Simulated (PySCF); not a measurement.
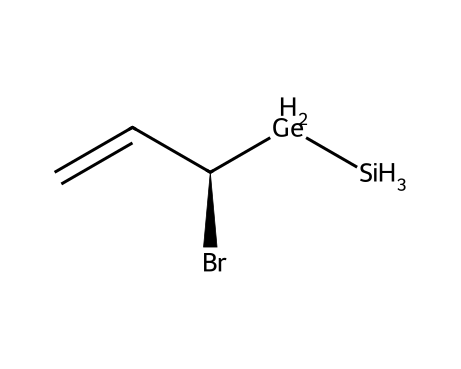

Give its SMILES.

Answer. C=C[C@H](Br)[GeH2][SiH3]

Give the formula, hydrogens included.

Answer. C3H9BrGeSi.

An optimisation with GFN2-xTB gave a structure of which point group?

Answer. C1.

The parts below concern this one geometry. Atoms keep their numbers from picture to picture. Computed geometry: GFN2-xTB optimisation. No frequency run is at hand to confirm it as a minimum.

**Shape**

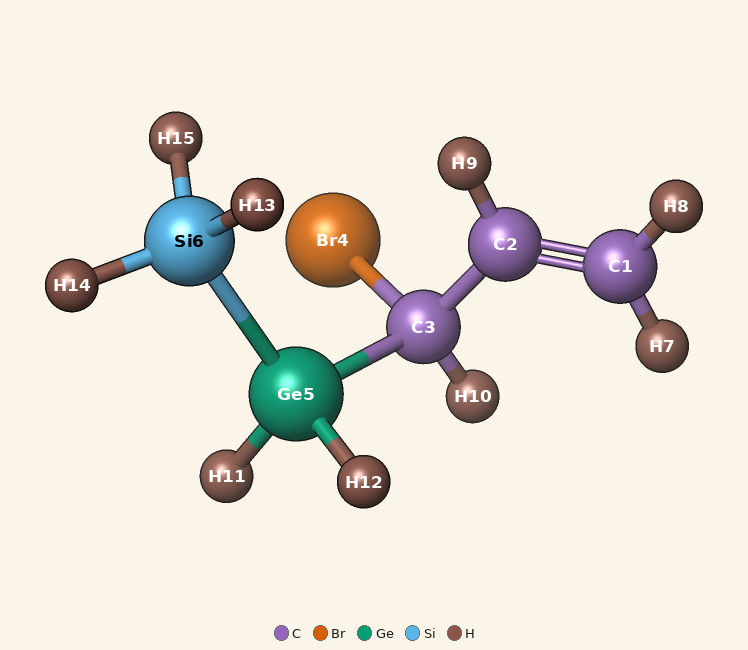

Numbered structure. No frequency run is at hand to confirm it as a minimum.

What are the angles C1–C2–H9, C2–C1–H8, C2–C3–Br4, C2–C3–H10, C3–C2–H9, C3–Ge5–Si6, C3–Ge5–H11, C3–Ge5–H12, Br4–C3–Ge5, Br4–C3–H10, Ge5–Si6–H14, Ge5–Si6–H15?

| angle | degrees |
| --- | --- |
| C1–C2–H9 | 120.6 |
| C2–C1–H8 | 121.8 |
| C2–C3–Br4 | 110.2 |
| C2–C3–H10 | 111.4 |
| C3–C2–H9 | 115.6 |
| C3–Ge5–Si6 | 111.5 |
| C3–Ge5–H11 | 103.0 |
| C3–Ge5–H12 | 103.8 |
| Br4–C3–Ge5 | 104.1 |
| Br4–C3–H10 | 105.3 |
| Ge5–Si6–H14 | 109.6 |
| Ge5–Si6–H15 | 109.9 |

**Quadrupole coupling**

No frequency run is at hand to confirm it as a minimum. Electric field gradients from the ground-state density, B3LYP/pcJ-1 (pcSseg-1 on Br) (pcSseg-1 on Ge) (PySCF 2.14.0), non-relativistic apart from any core potentials.

Give the largest field-gradient component, the quadrupole coupling constant and the asymmetry for 79Br at Br4 (Q = 313 mb), 73Ge at Ge5 (Q = −196 mb), 2H at H7 (Q = 2.86 mb), 2H at H8 (Q = 2.86 mb).

```
atom  V_zz (a.u.)  e²qQ/h (MHz)     η
 Br4        7.724         568.0  0.02
 Ge5        0.825         −38.0  0.37
  H7        0.323         0.217  0.07
  H8        0.327         0.220  0.06
```

**Electronic properties**

No frequency run is at hand to confirm it as a minimum. Method: B3LYP/pcJ-1 (pcSseg-1 on Br) (pcSseg-1 on Ge), gas phase (PySCF 2.14.0).

What is the dipole moment?

Answer. 1.60 D.

**Spin–spin coupling**

No frequency run is at hand to confirm it as a minimum. Method: B3LYP/pcJ-1 (pcSseg-1 on Br) (pcSseg-1 on Ge) indirect spin-spin coupling, non-relativistic, gas phase (PySCF 2.14.0). Isotopes: 13C, 1H, 29Si.

Give the spin–spin coupling constants of these pairs, with the number of bonds between them: Si6/H13, Si6/H14, Si6/H15, C3/Si6, Si6/H11, Si6/H12, C2/Si6.

| pair | bonds apart | J (Hz) |
| --- | --- | --- |
| Si6, H13 | 1 | −210.9 |
| Si6, H14 | 1 | −217.6 |
| Si6, H15 | 1 | −225.7 |
| C3, Si6 | 2 | −1.9 |
| Si6, H11 | 2 | −13.0 |
| Si6, H12 | 2 | −16.1 |
| C2, Si6 | 3 | −0.7 |

The geometry is semi-empirical. Around Br, Ge, Si such bond lengths and angles can be off by a tenth of an ångström or more and by several degrees, and values that hang on the shape move with them.

The PySCF run behind this (15 atoms in its input) took 4.9 min of wall time on one thread of Intel Xeon at 2.5 GHz, with a peak memory of 1.3 GiB. The host was shared with other jobs, which can slow a run.
